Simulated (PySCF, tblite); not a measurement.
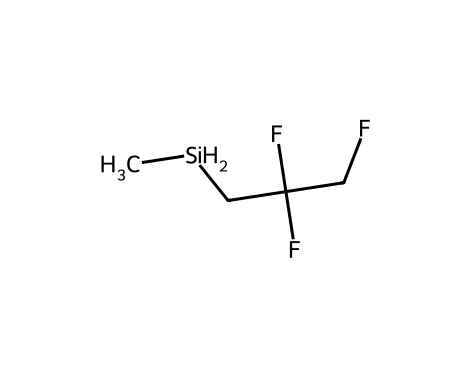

A structural formula.

> Transcribe the drawing into SMILES.

C[SiH2]CC(F)(F)CF

> What is the molecular formula?

C4H9F3Si.

> An optimisation with GFN2-xTB gave a structure of which point group?

C1. Other conformers may differ.

More results for the same structure follow; atom numbers are the same in all pictures, views and colours differ. The geometry was computed by an optimisation with GFN2-xTB. A GFN2-xTB frequency run at this geometry shows a minimum.

## Shape

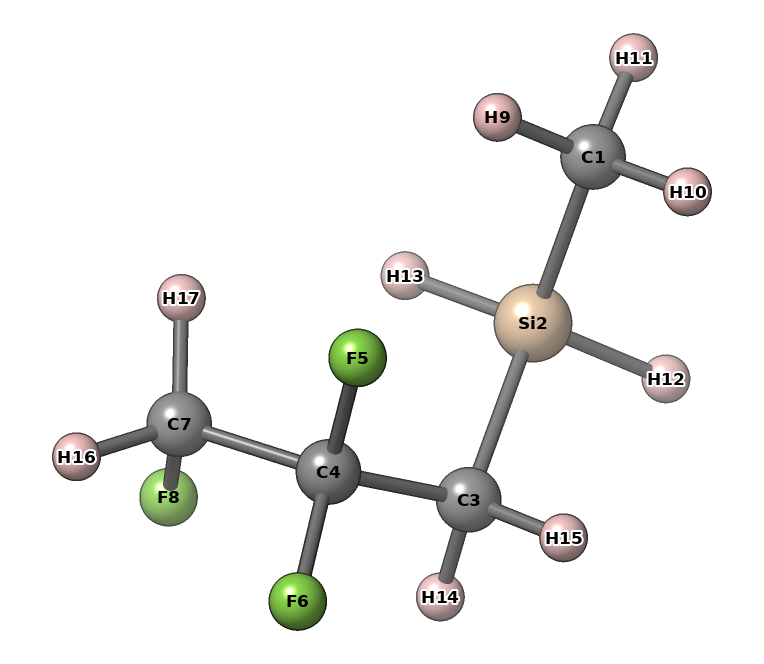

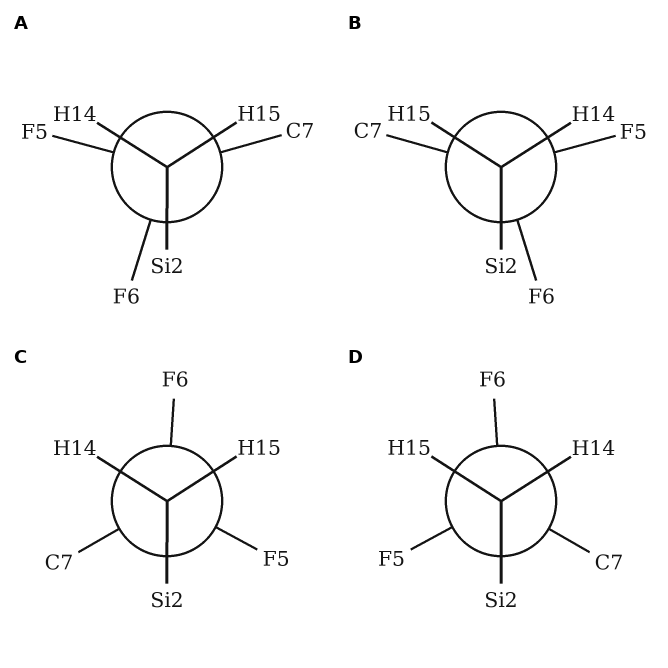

Distant atoms are faded towards the background colour. Bonds that would overlap in a projection are set slightly apart. A GFN2-xTB frequency run at this geometry shows a minimum.

> Which Newman projection shows the view along C3–C4, with C3 in front?

C. The torsion angle Si2–C3–C4–F5 is −62°, synclinal (gauche).

## NMR shielding

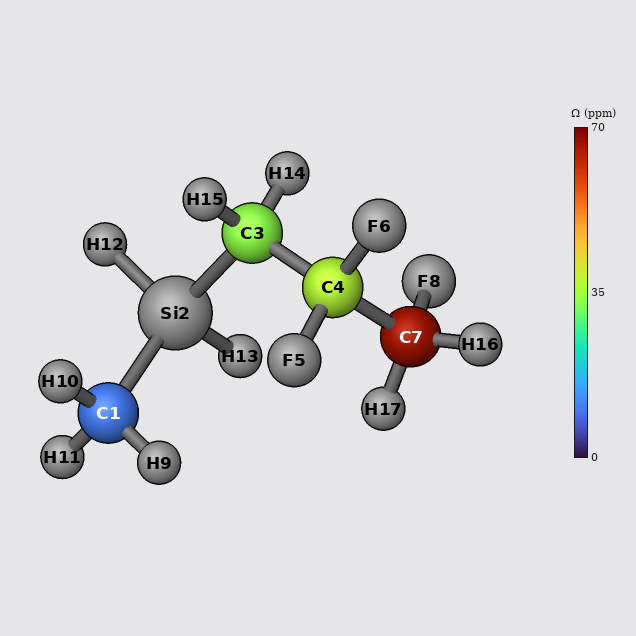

The C atoms are coloured by the span of their shielding tensor. A GFN2-xTB frequency run at this geometry shows a minimum. Properties computed with GIAO PBE0/pcSseg-1 NMR shielding, non-relativistic, gas phase (PySCF 2.14.0). Principal shieldings σ11 ≤ σ22 ≤ σ33, span Ω = σ33 − σ11, skew κ = 3(σiso − σ22)/Ω.

> Which C atom has the most anisotropic shielding?

C7, with a span of 66 ppm.

Give the shielding tensors of the C atoms.

```json
{"atom": "C1", "σ11": "188.3", "σ22": "192.1", "σ33": "199.0", "σiso": "193.1", "Ω": "10.8", "κ": "0.28"}
{"atom": "C3", "σ11": "150.0", "σ22": "163.0", "σ33": "183.2", "σiso": "165.4", "Ω": "33.1", "κ": "0.22"}
{"atom": "C4", "σ11": "35.2", "σ22": "59.0", "σ33": "72.0", "σiso": "55.4", "Ω": "36.9", "κ": "−0.29"}
{"atom": "C7", "σ11": "73.2", "σ22": "82.8", "σ33": "139.2", "σiso": "98.4", "Ω": "66.0", "κ": "0.71"}
```

Shieldings and span in ppm.

## Excitation

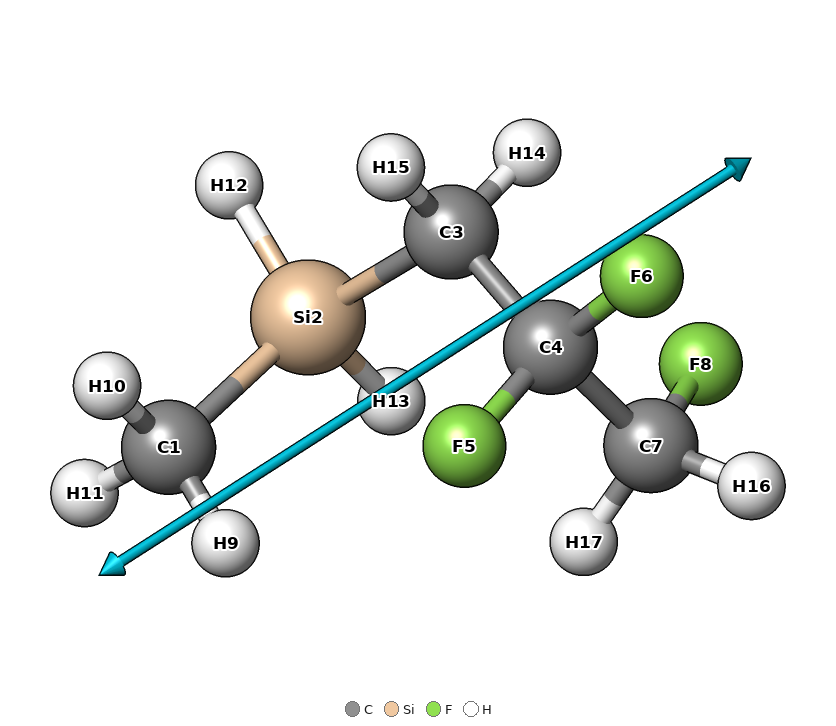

The double arrow shows the direction of the transition dipole to excited singlet state 2 (its length means nothing). A GFN2-xTB frequency run at this geometry shows a minimum. Level of theory: TDDFT ωB97X-D/def2-SVPD, vertical, gas phase, core orbitals frozen in the response (PySCF 2.14.0).

> Give its energy, strength and character.

9.00 eV (138 nm), oscillator strength 0.045, of mixed character, with the largest part HOMO → LUMO+1 (weight 0.34); transition dipole 1.15 D.

## Charges

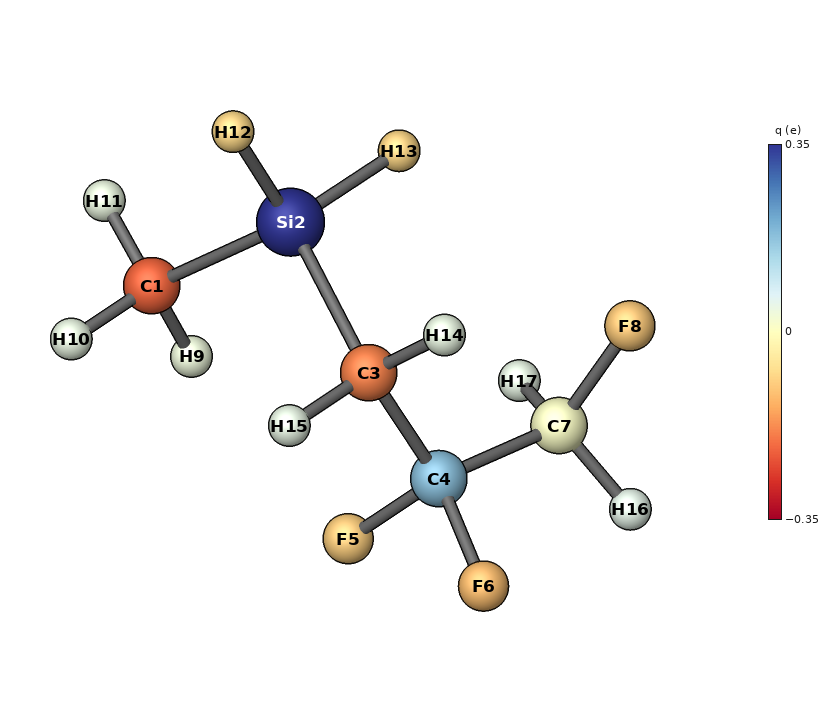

Atoms are coloured by their Hirshfeld charges. A GFN2-xTB frequency run at this geometry shows a minimum. Level of theory: PBE0/pcSseg-1, gas phase (PySCF 2.14.0).

Give the Hirshfeld charges atom by atom.

| atom | value (e) |
| --- | --- |
| C1 | −0.21 |
| Si2 | 0.35 |
| C3 | −0.18 |
| C4 | 0.18 |
| F5 | −0.09 |
| F6 | −0.11 |
| C7 | 0.01 |
| F8 | −0.10 |
| H9 | 0.04 |
| H10 | 0.04 |
| H11 | 0.04 |
| H12 | −0.08 |
| H13 | −0.08 |
| H14 | 0.05 |
| H15 | 0.05 |
| H16 | 0.05 |
| H17 | 0.05 |

The geometry is semi-empirical. Around Si such bond lengths and angles can be off by a tenth of an ångström or more and by several degrees, and values that hang on the shape move with them.

Wall-clock times with 17 atoms in the input: PBE0/pcSseg-1 NMR shielding in PySCF, 62 s; TDDFT wB97X-D/def2-SVPD in PySCF, 2.4 min. They ran on one thread of Arm Neoverse N1. The hosts were shared, so the times are rough.
